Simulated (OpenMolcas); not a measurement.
# Single-point calculation of C$_{5}$H$_{8}$ (part 1 of 3)

The run: single-point calculation of C$_{5}$H$_{8}$ (Ethenylcyclopropane), SMILES C=CC1CC1. Method and program: CASSCF/ANO-S-VDZP (OpenMolcas 26.06).

The geometry comes from this level: GFN2-xTB.

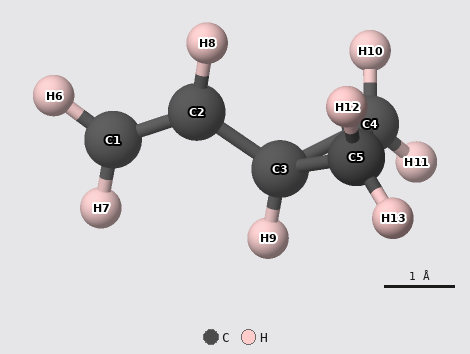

*The structure as given in the input (ball-and-stick view, seen at a tilt; atoms are numbered from 1 in the order of the input).*

Input file:
```
* C5H8 CASSCF
>>> EXPORT MOLCAS_PRINT=2

&gateway
 coord
 13
 bohr
 C     -3.70503483    -2.11624760    -0.07186628
 C     -2.06552735    -0.23224734     0.02110824
 C      0.69175315    -0.55168664     0.00343930
 C      2.30616507     1.34546610    -1.37970794
 C      2.32379622     1.28835858     1.43923431
 H     -5.71375701    -1.79866022    -0.05705083
 H     -3.09828157    -4.05835693    -0.16807224
 H     -2.72473941     1.70256765     0.11347805
 H      1.31254707    -2.50186511    -0.04223538
 H      1.36185003     2.89749817    -2.30779024
 H      3.94242223     0.65909868    -2.38489106
 H      1.39490134     2.80329532     2.44109152
 H      3.97392396     0.56276044     2.39324365
 basis
 ANO-S-MB
 group
 NoSym

&seward

&rasscf
 fileorb
 $CurrDir/step1.ScfOrb
 alter
 2
 1 13 19
 1 20 28
 spin
 1
 nactel
 2 0 0
 inactive
 18
 ras2
 2
 orblisting
 Nothing
>>> COPY $Project.RunFile RUNFIL1
>>> COPY $Project.RasOrb INPORB

&gateway
 coord
 13
 bohr
 C     -3.70503483    -2.11624760    -0.07186628
 C     -2.06552735    -0.23224734     0.02110824
 C      0.69175315    -0.55168664     0.00343930
 C      2.30616507     1.34546610    -1.37970794
 C      2.32379622     1.28835858     1.43923431
 H     -5.71375701    -1.79866022    -0.05705083
 H     -3.09828157    -4.05835693    -0.16807224
 H     -2.72473941     1.70256765     0.11347805
 H      1.31254707    -2.50186511    -0.04223538
 H      1.36185003     2.89749817    -2.30779024
 H      3.94242223     0.65909868    -2.38489106
 H      1.39490134     2.80329532     2.44109152
 H      3.97392396     0.56276044     2.39324365
 basis
 ANO-S-VDZP
 group
 NoSym
 ricd

&seward
>>> COPY $Project.RunFile RUNFIL2

&expbas

&rasscf
 fileorb
 $Project.ExpOrb
 spin
 1
 nactel
 2 0 0
 inactive
 18
 ras2
 2
 orblisting
 Nothing
 orbappear
 Compact
```

Machine: 1 thread of Arm Neoverse V2, 24 GiB of memory available, shared host.

Launched with:
```bash
export MOLCAS_MEM=1860
pymolcas step2.input > step2.log
```

The program's output:
```
--- Start Module: gateway ---

                                              &GATEWAY

                       available to each process: 1.9 GB of memory, 1 thread

++    Symmetry information:
      ---------------------

                    Character Table for C1

                             E
                    a        1  x, y, xy, Rz, z, xz, Ry, yz, Rx, I
--

++    Basis set information:
      ----------------------

      Basis set label: C.ANO-S...2S1P.

      Electronic valence basis set:
      ------------------
      Associated Effective Charge   6.000000 au
      Associated Actual Charge      6.000000 au
      Nuclear Model: Point charge

      Shell  nPrim  nBasis  Cartesian Spherical Contaminant
         s      10       2        X
         p       6       1        X

      Basis set label: H.ANO-S...1S.

      Electronic valence basis set:
      ------------------
      Associated Effective Charge   1.000000 au
      Associated Actual Charge      1.000000 au
      Nuclear Model: Point charge

      Shell  nPrim  nBasis  Cartesian Spherical Contaminant
         s       7       1        X
--

++    Molecular structure info:
      -------------------------

                    ************************************************
                    **** Cartesian Coordinates / bohr, angstrom ****
                    ************************************************

     Center  Label                x              y              z                     x              y              z
        1      C1              -3.705035      -2.116248      -0.071866             -1.960620      -1.119870      -0.038030
        2      C2              -2.065527      -0.232247       0.021108             -1.093030      -0.122900       0.011170
        3      C3               0.691753      -0.551687       0.003439              0.366060      -0.291940       0.001820
        4      C4               2.306165       1.345466      -1.379708              1.220370       0.711990      -0.730110
        5      C5               2.323796       1.288359       1.439234              1.229700       0.681770       0.761610
        6      H6              -5.713757      -1.798660      -0.057051             -3.023590      -0.951810      -0.030190
        7      H7              -3.098282      -4.058357      -0.168072             -1.639540      -2.147590      -0.088940
        8      H8              -2.724739       1.702568       0.113478             -1.441870       0.900960       0.060050
        9      H9               1.312547      -2.501865      -0.042235              0.694570      -1.323930      -0.022350
       10      H10              1.361850       2.897498      -2.307790              0.720660       1.533290      -1.221230
       11      H11              3.942422       0.659099      -2.384891              2.086240       0.348780      -1.262030
       12      H12              1.394901       2.803295       2.441092              0.738150       1.483440       1.291770
       13      H13              3.973924       0.562760       2.393244              2.102910       0.297800       1.266450

                    ***************************************
                    *    InterNuclear Distances / bohr    *
                    ***************************************

               1 C1            2 C2            3 C3            4 C4            5 C5            6 H6
    1 C1       0.000000
    2 C2       2.499217        0.000000
    3 C3       4.667469        2.775779        0.000000
    4 C4       7.058926        4.854190        2.849318        0.000000
    5 C5       7.086718        4.856901        2.847953        2.819576        0.000000
    6 H6       2.033727        3.971063        6.526037        8.715165        8.739040        0.000000
    7 H7       2.036957        3.967554        5.166286        7.738049        7.782656        3.458217
    8 H8       3.946984        2.046119        4.094654        5.259955        5.236116        4.606724
    9 H9       5.032465        4.070204        2.047112        4.192621        4.193229        7.061421
   10 H10      7.470631        5.192879        4.205673        2.040066        4.189852        8.785439
   11 H11      8.457909        6.532900        4.211529        2.039321        4.199983       10.232361
   12 H12      7.518391        5.200520        4.206242        4.189770        2.039999        8.829028
   13 H13      8.498250        6.537127        4.210202        4.198715        2.039497       10.267980

               7 H7            8 H8            9 H9           10 H10          11 H11          12 H12
    7 H7       0.000000
    8 H8       5.779884        0.000000
    9 H9       4.679093        5.831053        0.000000
   10 H10      8.535519        4.898021        5.855621        0.000000
   11 H11      8.760147        7.195952        4.732438        3.416977        0.000000
   12 H12      8.606898        4.858068        5.858193        4.749931        5.863237        0.000000
   13 H13      8.827862        7.167188        4.733541        5.862905        4.779210        3.416671

              13 H13
   13 H13      0.000000

                    *******************************************
                    *    InterNuclear Distances / angstrom    *
                    *******************************************

               1 C1            2 C2            3 C3            4 C4            5 C5            6 H6
    1 C1       0.000000
    2 C2       1.322529        0.000000
    3 C3       2.469918        1.468879        0.000000
    4 C4       3.735423        2.568727        1.507794        0.000000
    5 C5       3.750130        2.570161        1.507072        1.492055        0.000000
    6 H6       1.076202        2.101396        3.453430        4.611867        4.624501        0.000000
    7 H7       1.077911        2.099539        2.733881        4.094799        4.118404        1.830010
    8 H8       2.088654        1.082759        2.166798        2.783448        2.770833        2.437773
    9 H9       2.663066        2.153859        1.083285        2.218639        2.218961        3.736743
   10 H10      3.953288        2.747953        2.225546        1.079557        2.217174        4.649054
   11 H11      4.475733        3.457062        2.228645        1.079162        2.222535        5.414732
   12 H12      3.978561        2.751997        2.225847        2.217131        1.079521        4.672120
   13 H13      4.497080        3.459299        2.227943        2.221865        1.079255        5.433581

               7 H7            8 H8            9 H9           10 H10          11 H11          12 H12
    7 H7       0.000000
    8 H8       3.058583        0.000000
    9 H9       2.476069        3.085661        0.000000
   10 H10      4.516802        2.591921        3.098661        0.000000
   11 H11      4.635670        3.807934        2.504298        1.808186        0.000000
   12 H12      4.554574        2.570779        3.100022        2.513555        3.102691        0.000000
   13 H13      4.671504        3.792713        2.504882        3.102515        2.529049        1.808025

              13 H13
   13 H13      0.000000

                    **************************************
                    *    Valence Bond Angles / degree    *
                    **************************************
                          Atom centers                 Phi
                      2 C2       1 C1       6 H6       122.00
                      2 C2       1 C1       7 H7       121.67
                      6 H6       1 C1       7 H7       116.32
                      1 C1       2 C2       3 C3       124.38
                      1 C1       2 C2       8 H8       120.21
                      3 C3       2 C2       8 H8       115.41
                      2 C2       3 C3       4 C4       119.29
                      2 C2       3 C3       5 C5       119.45
                      2 C2       3 C3       9 H9       114.27
                      4 C4       3 C3       5 C5        59.33
                      4 C4       3 C3       9 H9       116.85
                      5 C5       3 C3       9 H9       116.93
                      3 C3       4 C4       5 C5        60.31
                      3 C3       4 C4      10 H10      117.72
                      3 C3       4 C4      11 H11      118.02
                      5 C5       4 C4      10 H10      118.24
                      5 C5       4 C4      11 H11      118.75
                     10 H10      4 C4      11 H11      113.78
                      3 C3       5 C5       4 C4        60.36
                      3 C3       5 C5      12 H12      117.80
                      3 C3       5 C5      13 H13      118.01
                      4 C4       5 C5      12 H12      118.24
                      4 C4       5 C5      13 H13      118.68
                     12 H12      5 C5      13 H13      113.76

           ***************************************************************
           *              Valence Dihedral Angles / degree               *
           ***************************************************************
                    Atom centers                       Phi1     Phi2     Theta
           6 H6       1 C1       2 C2       8 H8        122.00   120.21    -0.07
           7 H7       1 C1       2 C2       8 H8        121.67   120.21   179.89
           3 C3       2 C2       1 C1       6 H6        124.38   122.00  -179.92
           3 C3       2 C2       1 C1       7 H7        124.38   121.67     0.04
           1 C1       2 C2       3 C3       4 C4        124.38   119.29   143.59
           1 C1       2 C2       3 C3       5 C5        124.38   119.45  -147.20
           1 C1       2 C2       3 C3       9 H9        124.38   114.27    -1.60
           8 H8       2 C2       3 C3       9 H9        115.41   114.27   178.55
           4 C4       3 C3       2 C2       8 H8        119.29   115.41   -36.27
           5 C5       3 C3       2 C2       8 H8        119.45   115.41    32.94
           2 C2       3 C3       4 C4       5 C5        119.29    60.31   108.83
           2 C2       3 C3       4 C4      10 H10       119.29   117.72     0.43
           2 C2       3 C3       4 C4      11 H11       119.29   118.02  -142.28
           5 C5       3 C3       4 C4      10 H10        59.33   117.72  -108.40
           5 C5       3 C3       4 C4      11 H11        59.33   118.02   108.89
           9 H9       3 C3       4 C4      10 H10       116.85   117.72   144.74
           9 H9       3 C3       4 C4      11 H11       116.85   118.02     2.03
           2 C2       3 C3       5 C5       4 C4        119.45    60.36  -108.57
           2 C2       3 C3       5 C5      12 H12       119.45   117.80    -0.18
           2 C2       3 C3       5 C5      13 H13       119.45   118.01   142.60
           4 C4       3 C3       5 C5      12 H12        59.33   117.80   108.38
           4 C4       3 C3       5 C5      13 H13        59.33   118.01  -108.83
           9 H9       3 C3       5 C5      12 H12       116.93   117.80  -144.90
           9 H9       3 C3       5 C5      13 H13       116.93   118.01    -2.11
           5 C5       4 C4       3 C3       9 H9         60.31   116.85  -106.86
           3 C3       4 C4       5 C5      12 H12        60.31   118.24  -107.67
           3 C3       4 C4       5 C5      13 H13        60.31   118.68   107.73
          10 H10      4 C4       5 C5      12 H12       118.24   118.24    -0.12
          10 H10      4 C4       5 C5      13 H13       118.24   118.68  -144.71
          11 H11      4 C4       5 C5      12 H12       118.75   118.24   144.62
          11 H11      4 C4       5 C5      13 H13       118.75   118.68     0.03
           4 C4       5 C5       3 C3       9 H9         60.36   116.93   106.72
           3 C3       5 C5       4 C4      10 H10        60.36   118.24   107.55
           3 C3       5 C5       4 C4      11 H11        60.36   118.75  -107.70
--

            Nuclear Potential Energy            163.96381637 au

--- Stop Module: gateway /rc=_RC_ALL_IS_WELL_ ---

--- Start Module: seward ---

                                              &SEWARD

                       available to each process: 1.9 GB of memory, 1 thread

               SEWARD will generate:
                  Multipole Moment integrals up to order  2
                  Kinetic Energy integrals
                  Nuclear Attraction integrals (point charge)
                  One-Electron Hamiltonian integrals
                  Velocity integrals
                  Orbital angular momentum around ( -0.0725  -0.0430   0.0020 )
                  Velocity quadrupole around ( -0.0725  -0.0430   0.0020 )
                  Two-Electron Repulsion integrals

                   Integrals are discarded if absolute value <: 1.00E-14
                   Integral cutoff threshold is set to       <: 1.00E-16

            Nuclear Potential Energy            163.96381637 au

      Basis set specifications :
      Symmetry species         a
      Basis functions           33

--- Stop Module: seward /rc=_RC_ALL_IS_WELL_ ---
--- Module seward spent 1 second ---

--- Start Module: rasscf ---

                                              &RASSCF

                       available to each process: 1.9 GB of memory, 1 thread

      Header of the ONEINT file:
      --------------------------

      OrdInt status: non-squared

      Cartesian coordinates in angstrom:
      -----------------------------------------------------
      No.  Label        X            Y            Z
      -----------------------------------------------------
       1   C1        -1.96062000  -1.11987000  -0.03803000
       2   C2        -1.09303000  -0.12290000   0.01117000
       3   C3         0.36606000  -0.29194000   0.00182000
       4   C4         1.22037000   0.71199000  -0.73011000
       5   C5         1.22970000   0.68177000   0.76161000
       6   H6        -3.02359000  -0.95181000  -0.03019000
       7   H7        -1.63954000  -2.14759000  -0.08894000
       8   H8        -1.44187000   0.90096000   0.06005000
       9   H9         0.69457000  -1.32393000  -0.02235000
      10   H10        0.72066000   1.53329000  -1.22123000
      11   H11        2.08624000   0.34878000  -1.26203000
      12   H12        0.73815000   1.48344000   1.29177000
      13   H13        2.10291000   0.29780000   1.26645000
      -----------------------------------------------------
      Nuclear repulsion energy =  163.96381637

++    Wave function specifications:
      -----------------------------

      Number of closed shell electrons          36
      Number of electrons in active shells       2
      Max number of holes in RAS1 space          0
      Max nr of electrons in RAS3 space          0
      Number of inactive orbitals               18
      Number of active orbitals                  2
      Number of secondary orbitals              13
      Spin quantum number                      0.0
      State symmetry                             1
--

++    Orbital specifications:
      -----------------------
```

Time and hardware: the OpenMolcas run behind this (13 atoms in its input) took 8.4 s of wall time on one thread of Arm Neoverse V2. The machine was shared with other jobs, which can slow a run.
